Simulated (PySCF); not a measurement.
# Spin–spin coupling calculation of C₂H₈Ge

System: C₂H₈Ge.
Method: B3LYP/pcseg-1 H:pcJ-1 indirect spin-spin coupling, non-relativistic, gas phase (PySCF 2.14.0).

The geometry comes from this level: GFN2-xTB, MD frame at 4417.5 fs, 400 K.

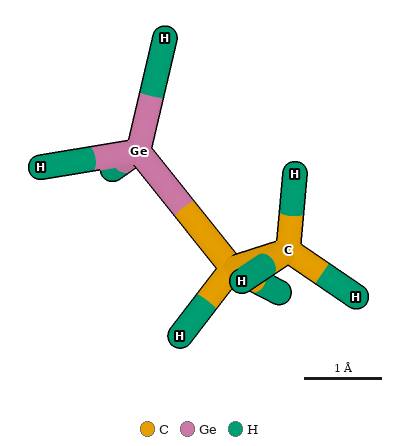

The structure (stick view, seen at a tilt). Sticks mark near contacts. Bond lengths as drawn: C–C 1.52 Å, C–Ge 2.02 Å, C–H 1.06 to 1.13 Å and Ge–H 1.47 to 1.55 Å.

Results in brief

| quantity | value |
| --- | --- |
| outcome | converged |
| total energy | −2157.816807 hartree |
| HOMO | −8.00 eV |
| LUMO | 0.36 eV |
| dipole moment | 1.01 D |
| hardware | 1 CPU thread, shared host |
| wall time | 6.6 s |
| peak memory | 0.72 GiB |

Remarks

Spin–orbit coupling is left out, which matters for the heavy atoms.

Input
```
{"job": {"kind": "j", "xc": "B3LYP", "basis": {"default": "pcseg-1", "H": "pcJ-1"}, "nuclei": ["H"]}, "charge": 0, "multiplicity": 1}
C     -0.990032     1.616358     1.125938
C     -0.956247     2.789110     0.160402
Ge    -1.992382     2.397869    -1.530858
H     -0.135002     0.948012     0.910334
H     -0.788408     1.987689     2.122705
H     -1.781284     0.918510     1.014252
H     -1.185612     3.747849     0.591484
H      0.121659     2.903406    -0.167272
H     -3.343536     1.679052    -1.583746
H     -1.107940     1.695227    -2.465243
H     -2.166030     3.798170    -2.184258
```

The first line tells a small driver script what to run in PySCF; the rest is the geometry in Å.

Run as:
```bash
OMP_NUM_THREADS=1 python <driver script> task.json out
```

Output
```
coarse grid: 37552 points
cycle   1  E = -2157.7829769788  dE = -6.986e-01  |g| = 3.575e-01  |ddm| = 2.651e+00
cycle   2  E = -2157.7601270543  dE =  2.285e-02  |g| = 4.521e-01  |ddm| = 7.786e-01
cycle   3  E = -2157.8162676254  dE = -5.614e-02  |g| = 4.557e-02  |ddm| = 4.598e-01
cycle   4  E = -2157.8167984776  dE = -5.309e-04  |g| = 1.595e-02  |ddm| = 5.954e-02
cycle   5  E = -2157.8168614633  dE = -6.299e-05  |g| = 3.859e-03  |ddm| = 1.617e-02
cycle   6  E = -2157.8168651173  dE = -3.654e-06  |g| = 7.822e-04  |ddm| = 4.035e-03
final grid: 78432 points
cycle   7  E = -2157.8168064065  dE = -5.726e-08  |g| = 7.806e-04  |ddm| = 2.553e-03
cycle   8  E = -2157.8168063955  dE =  1.105e-08  |g| = 8.309e-04  |ddm| = 2.121e-03
cycle   9  E = -2157.8168065909  dE = -1.954e-07  |g| = 9.813e-05  |ddm| = 1.019e-03
cycle  10  E = -2157.8168065935  dE = -2.595e-09  |g| = 8.574e-06  |ddm| = 9.998e-05
cycle  11  E = -2157.8168065935  dE = -2.092e-11  |g| = 3.436e-06  |ddm| = 1.154e-05
```

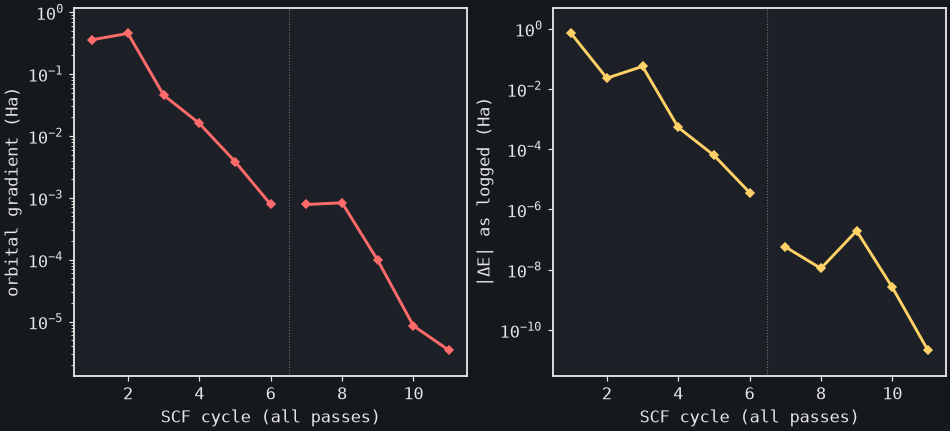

Convergence of the self-consistent field: orbital gradient and size of the energy change against the SCF cycle. The dotted line marks the change from a coarse to the final integration grid. The first 6 cycles use a coarse grid, the final grid takes over at cycle 7, and the field converges after 11 cycles in all.

```
converged SCF energy = -2157.8168065935

Indirect spin-spin couplings (Hz)
  i      j    bonds     total        FC       PSO       DSO        SD
  3 H    4 H    2    -19.027   -18.904     2.041    -2.164         -
  3 H    5 H    2    -22.639   -22.946     1.854    -1.547         -
  3 H    6 H    3     12.488    13.044     1.792    -2.348         -
  3 H    7 H    3     18.302    17.585    -0.178     0.894         -
  3 H    8 H    4     -0.873    -0.016     0.455    -1.312         -
  3 H   10 H    4     -2.175    -0.405     0.637    -2.407         -
  4 H    5 H    2     -5.602    -4.959     2.785    -3.428         -
  4 H    6 H    3     12.370    11.943     0.187     0.240         -
  4 H    7 H    3      1.203     1.248     0.897    -0.942         -
  4 H    8 H    4     -0.981    -0.247     0.666    -1.400         -
  4 H    9 H    4     -1.514    -0.496     0.832    -1.850         -
  4 H   10 H    4      2.491     3.597     0.689    -1.796         -
  5 H    6 H    3      0.344     0.711     1.519    -1.886         -
  5 H    7 H    3     11.744    12.238     1.749    -2.243         -
  5 H    8 H    4      0.584     0.048    -0.432     0.968         -
  5 H    9 H    4     -0.991    -0.068     0.165    -1.088         -
  5 H   10 H    4     -0.965     1.411     0.502    -2.878         -
  6 H    7 H    2    -17.490   -18.202     1.907    -1.196         -
  6 H    8 H    3     -3.095    -0.964     0.604    -2.735         -
  6 H    9 H    3      6.578     9.193     0.917    -3.532         -
  6 H   10 H    3      2.555     2.313    -0.010     0.251         -
  7 H    8 H    3      5.724     9.090     0.839    -4.204         -
  7 H    9 H    3      3.910     3.682    -0.081     0.309         -
  7 H   10 H    3     -0.890    -0.213     0.292    -0.969         -
  8 H    9 H    2     10.827    14.507     0.667    -4.347         -
  8 H   10 H    2      5.770     9.277     0.621    -4.128         -
  9 H   10 H    2     -4.419    -1.416     0.577    -3.581         -
```

Hardware: one thread of Intel Xeon 6985P-C. The machine was shared with other jobs.
